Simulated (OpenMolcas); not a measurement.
Run report: AlH2S, single-point calculation

- system: AlH2S, multiplicity 4
- method: NEVPT2/STO-3G (OpenMolcas 26.06)

The run did not end well. The geometry is that of the parent species in another charge or spin state. The geometry comes from this level: GFN2-xTB.

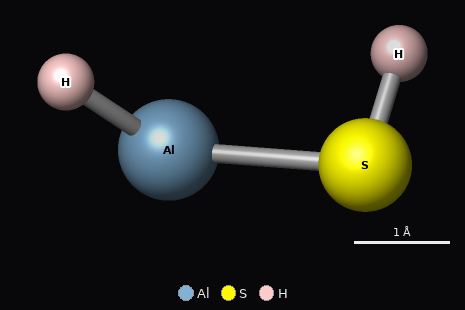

The structure as given in the input (ball-and-stick view, seen on its broad side). Sticks mark near contacts. Bond lengths as drawn: Al–H 1.57 Å, Al–S 2.22 Å and H–S 1.33 Å.

### What the run reported

| quantity | value |
| --- | --- |
| outcome | ended with an error |
| basis functions | 20 |
| hardware | 1 thread of Intel Xeon (Sapphire Rapids), 16 GiB of memory available, shared host |
| wall time | 1.9 s |
| peak memory | 0.37 GiB |

### What went wrong

The run ended with an error.

### Input
```
&GATEWAY
  BasLib=$CurrDir
  Coord=mol.xyz
  Basis=STO-3G
  Group=NoSym

&SEWARD

&RASSCF
  FileOrb=$CurrDir/step2.RasOrb
  Spin=4
  Nactel=3 0 0
  Inactive=14
  Ras2=3
  OrbListing=Nothing

&CASPT2
  SC-NEVPT2
  Frozen=10
```

### File mol.xyz
```
4

Al     0.020450    -1.017690    -0.287090
S      0.929090     0.997900    -0.109060
H     -0.780810    -1.587390     0.940650
H     -0.168730     1.607180    -0.544510
```

Launched with:
```bash
export MOLCAS_MEM=1860
pymolcas step4.input > step4.log
```

### Log
```
--- Start Module: gateway ---

                                              &GATEWAY

                       available to each process: 1.9 GB of memory, 1 thread

 Basis Set     1 Label: AL.STO-3G
 Basis set is read from library:.
 basistype.tbl is not found

 Basis Set     2 Label: S.STO-3G
 Basis set is read from library:.
 basistype.tbl is not found

 Basis Set     3 Label: H.STO-3G
 Basis set is read from library:.
 basistype.tbl is not found

++    Symmetry information:
      ---------------------

                    Character Table for C1

                             E
                    a        1  x, y, xy, Rz, z, xz, Ry, yz, Rx, I
--

++    Basis set information:
      ----------------------

      Basis set label: AL.STO-3G.........

      Electronic valence basis set:
      ------------------
      Associated Effective Charge  13.000000 au
      Associated Actual Charge     13.000000 au
      Nuclear Model: Point charge

      Shell  nPrim  nBasis  Cartesian Spherical Contaminant
         s       9       3        X
         p       6       2        X

      Basis set label: S.STO-3G.........

      Electronic valence basis set:
      ------------------
      Associated Effective Charge  16.000000 au
      Associated Actual Charge     16.000000 au
      Nuclear Model: Point charge

      Shell  nPrim  nBasis  Cartesian Spherical Contaminant
         s       9       3        X
         p       6       2        X

      Basis set label: H.STO-3G.........

      Electronic valence basis set:
      ------------------
      Associated Effective Charge   1.000000 au
      Associated Actual Charge      1.000000 au
      Nuclear Model: Point charge

      Shell  nPrim  nBasis  Cartesian Spherical Contaminant
         s       3       1        X
--

++    Molecular structure info:
      -------------------------

                    ************************************************
                    **** Cartesian Coordinates / bohr, angstrom ****
                    ************************************************

     Center  Label                x              y              z                     x              y              z
        1      AL1              0.038645      -1.923155      -0.542521              0.020450      -1.017690      -0.287090
        2      S2               1.755726       1.885758      -0.206094              0.929090       0.997900      -0.109060
        3      H3              -1.475517      -2.999732       1.777571             -0.780810      -1.587390       0.940650
        4      H4              -0.318853       3.037130      -1.028975             -0.168730       1.607180      -0.544510

                    ***************************************
                    *    InterNuclear Distances / bohr    *
                    ***************************************

               1 AL1           2 S2            3 H3            4 H4
    1 AL1      0.000000
    2 S2       4.191583        0.000000
    3 H3       2.972294        6.184163        0.000000
    4 H4       4.996886        2.511308        6.757091        0.000000

                    *******************************************
                    *    InterNuclear Distances / angstrom    *
                    *******************************************

               1 AL1           2 S2            3 H3            4 H4
    1 AL1      0.000000
    2 S2       2.218090        0.000000
    3 H3       1.572870        3.272518        0.000000
    4 H4       2.644238        1.328927        3.575698        0.000000
--

            Nuclear Potential Energy             65.70502897 au

--- Stop Module: gateway /rc=_RC_ALL_IS_WELL_ ---

--- Start Module: seward ---

                                              &SEWARD

                       available to each process: 1.9 GB of memory, 1 thread

               SEWARD will generate:
                  Multipole Moment integrals up to order  2
                  Kinetic Energy integrals
                  Nuclear Attraction integrals (point charge)
                  One-Electron Hamiltonian integrals
                  Velocity integrals
                  Orbital angular momentum around (  0.9081   0.1384  -0.3358 )
                  Velocity quadrupole around (  0.9081   0.1384  -0.3358 )
                  Two-Electron Repulsion integrals

                   Integrals are discarded if absolute value <: 1.00E-14
                   Integral cutoff threshold is set to       <: 1.00E-16

            Nuclear Potential Energy             65.70502897 au

      Basis set specifications :
      Symmetry species         a
      Basis functions           20

--- Stop Module: seward /rc=_RC_ALL_IS_WELL_ ---

--- Start Module: rasscf ---

                                              &RASSCF

                       available to each process: 1.9 GB of memory, 1 thread

      Header of the ONEINT file:
      --------------------------

      OrdInt status: non-squared

      Cartesian coordinates in angstrom:
      -----------------------------------------------------
      No.  Label        X            Y            Z
      -----------------------------------------------------
       1   AL1        0.02045000  -1.01769000  -0.28709000
       2   S2         0.92909000   0.99790000  -0.10906000
       3   H3        -0.78081000  -1.58739000   0.94065000
       4   H4        -0.16873000   1.60718000  -0.54451000
      -----------------------------------------------------
      Nuclear repulsion energy =   65.70502897

++    Wave function specifications:
      -----------------------------

      Number of closed shell electrons          28
      Number of electrons in active shells       3
      Max number of holes in RAS1 space          0
      Max nr of electrons in RAS3 space          0
      Number of inactive orbitals               14
      Number of active orbitals                  3
      Number of secondary orbitals               3
      Spin quantum number                      1.5
      State symmetry                             1
--

++    Orbital specifications:
      -----------------------

      Symmetry species                           1
                                                 a
      Frozen orbitals                            0
      Inactive orbitals                         14
      Active orbitals                            3
      RAS1 orbitals                              0
      RAS2 orbitals                              3
      RAS3 orbitals                              0
      Secondary orbitals                         3
      Deleted orbitals                           0
      Number of basis functions                 20
--

++    CI expansion specifications:
      ----------------------------

      Number of CSFs                             1
      Number of determinants                     1
      Number of root(s) required                 1
      Root chosen for geometry opt.              1
      CI root used                               1

      highest root included in the CI            1
      max. size of the explicit Hamiltonian      1
--

++    Optimization specifications:
      ----------------------------

      RASSCF algorithm: Conventional
      Maximum number of macro iterations       200
      Maximum number of SX iterations          100
      Threshold for RASSCF energy            1.000E-08
      Threshold for max MO rotation          1.000E-01
      Threshold for max BLB element          1.000E-04
      Level shift parameter                  5.000E-01
      Make Quasi-Newton update
--

      The MO-coefficients are taken from the file:
      step2.RasOrb
      Title: RASSCF average (pseudo-natural) orbitals

      Total molecular charge    0.00

      ************************************************************************************************************************
      *                                            Wave function control section                                             *
      ************************************************************************************************************************

                                         RASSCF iterations: Energy and convergence statistics
                                         ----------------------------------------------------

          iter iter root      energy       change     param      element    value   shift minimum  type update hh:mm:ss
 Nr of preliminary CI iterations:   1
        1   1    3    1  -633.10244129    0.00E+00  -7.24E-06   12  15 1  5.31E-06   0.38   0.00    SX    NO    0:00:00
        2   1    3    1  -633.10244129   -2.24E-10  -5.02E-06   12  15 1  3.68E-06   0.38   0.00    SX    NO    0:00:00
        3   1    2    1  -633.10244129   -8.38E-11  -3.52E-06   12  15 1  2.57E-06   0.38   0.00    SX    NO    0:00:00
        4   1    2    1  -633.10244129   -3.41E-11  -2.47E-06   12  15 1  1.80E-06   0.38   0.00    SX    NO    0:00:00
      Convergence after  4 iterations
        5   1    2    1  -633.10244129   -1.61E-11  -2.47E-06   12  15 1  1.27E-06   0.38   0.00    SX    NO    0:00:00

      ************************************************************************************************************************
                                                      Wave function printout:
                       occupation of active orbitals, and spin coupling of open shells (u,d: Spin up or down)
      ************************************************************************************************************************

      Note: transformation to natural orbitals
      has been made, which may change the order of the CSFs.

      printout of CI-coefficients larger than  0.05 for root  1
      energy=    -633.102441
      conf/sym  111     Coeff  Weight
             1  uuu   1.00000 1.00000

      Natural orbitals and occupation numbers for root  1
      sym 1:   1.000000   1.000000   1.000000

      ************************************************************************************************************************
      *                                                    Final results                                                     *
      ************************************************************************************************************************

++    Final optimization conditions:
      ------------------------------

      Average CI energy                            -633.10244129
      RASSCF energy for state  1                   -633.10244129
      Super-CI energy                                -0.00000000
      RASSCF energy change                           -0.00000000
      Max change in MO coefficients              -2.360E-06
      Max non-diagonal density matrix element    -2.465E-06
      Maximum BLB matrix element                  1.271E-06
      (orbital pair  12,  15 in symmetry   1)
      Norm of electronic gradient            1.862E-06
--

      Final state energy(ies):
      ------------------------

::    RASSCF root number  1 Total energy:   -633.10244129
      Von Neumann Entropy (Root   1) =  1.50000

      Mulliken population analysis for root number:  1
      -----------------------------------------------

++    Molecular charges:
      ------------------

      Mulliken charges per centre
      ---------------------------

                AL1     S2      H3      H4
      Total   12.8909 15.7795  1.3337  0.9959

      N-E      0.1091  0.2205 -0.3337  0.0041

      Total electronic charge=   31.000000

      Total            charge=   -0.000000
--

      Expectation values of various properties for root number:  1
      -----------------------------------------------------------

++    Molecular properties:
      ---------------------

      Charge (e):
                      =   -0.0000
      Dipole Moment (debye):
      Origin of the operator (angstrom)=    0.4806    0.0733   -0.1777
                   X=  1.4720E+00               Y=  3.8837E+00               Z= -1.5478E+00           Total=  4.4323E+00
      Quadrupole Moment (debye*angstrom):
      Origin of the operator (angstrom)=    0.4806    0.0733   -0.1777
                  XX= -2.3853E+01              XY= -3.5299E+00              XZ=  1.4023E+00              YY= -2.4131E+01
                  YZ=  2.2250E+00              ZZ= -2.1981E+01
      In traceless form (debye*angstrom)
                  XX= -7.9720E-01              XY= -5.2949E+00              XZ=  2.1035E+00              YY= -1.2136E+00
                  YZ=  3.3374E+00              ZZ=  2.0108E+00
--

      Mulliken spin population analysis for root number:  1
      ---------------------------------------------------

++    Molecular charges:
      ------------------

      Mulliken spin population per centre
      ---------------------------

                AL1     S2      H3      H4
      Total    1.8707  1.0372  0.0790  0.0131

      Total electronic spin=    3.000000
--

      Average orbitals are written to the RASORB file
      Natural orbitals for root   1 are written to the RASORB.1 file
      Spin density orbitals for root   1 are written to the SPDORB.1 file

--- Stop Module: rasscf /rc=_RC_ALL_IS_WELL_ ---

--- Start Module: caspt2 ---

                                              &CASPT2

                       available to each process: 1.9 GB of memory, 1 thread

 ###############################################################################
 ###    WARNING: User changed nr of frozen orbitals.                         ###
 ###############################################################################

++    Wave function specifications:
      -----------------------------

      Number of closed shell electrons           8
      Number of electrons in active shells       3
      Max number of holes in RAS1 space          0
      Max number of electrons in RAS3 space      0
      Number of inactive orbitals                4
      Number of active orbitals                  3
      Number of secondary orbitals               3
      Spin quantum number                      1.5
      State symmetry                             1
      Number of CSFs                             1
      Number of CASSCF root(s) available         1
      NEVPT2 state passed to geometry opt.       1
      A file JOBMIX will be created
      This is a high spin open shell RHF reference function
--

++    Orbital specifications:
      -----------------------

      Symmetry species                           1
                                                 a
      Frozen orbitals                           10
      Inactive orbitals                          4
      Active orbitals                            3
      Secondary orbitals                         3
      Deleted orbitals                           0
      Number of basis functions                 20
--

++    NEVPT2 specifications:
      ----------------------

      Type of calculation                        SS-NEVPT2
      Internal contraction for energies          partially and strongly contracted
                                                 (PC-NEVPT2 and SC-NEVPT2)
      Denominator threshold for SC-NEVPT2        1.00E-09
      Fock operator                              state-specific
      0th-order Hamiltonian                      DYALL
      IPEA shift                                 0.00
      Real shift                                 0.00
      Imaginary shift                            0.00
      The input orbitals will be transformed to quasi-canonical
--

--------------------------------------------------------------------------------
 Estimated memory requirements:
  POLY3 :                   250087
  RHS:                      250803
  SIGMA :                   250864
  PRPCTL:                        0
 Available workspace:    232491965

++ NEVPT2 computation for group   1

********************************************************************************
 Multi-State initialization phase begins for group   1
--------------------------------------------------------------------------------
********************************************************************************
 Compute H0 matrices for state    1
--------------------------------------------------------------------------------
--------------------------------------------------------------------------------
 H0 matrices have been computed.

********************************************************************************
  NEVPT2 EQUATION SOLUTION
--------------------------------------------------------------------------------
 ###############################################################################
 ###    Location: AixRd                                                      ###
 ###    File: LUCIEX                                                         ###
 ###    Premature abort while reading buffer from disk                       ###
 ###    End of file reached                                                  ###
 ###############################################################################

--- Stop Module: caspt2 /rc=-6 ---

.########################.
.# Non-zero return code #.
.########################.

    Timing: Wall=1.71 User=1.26 System=0.37
```
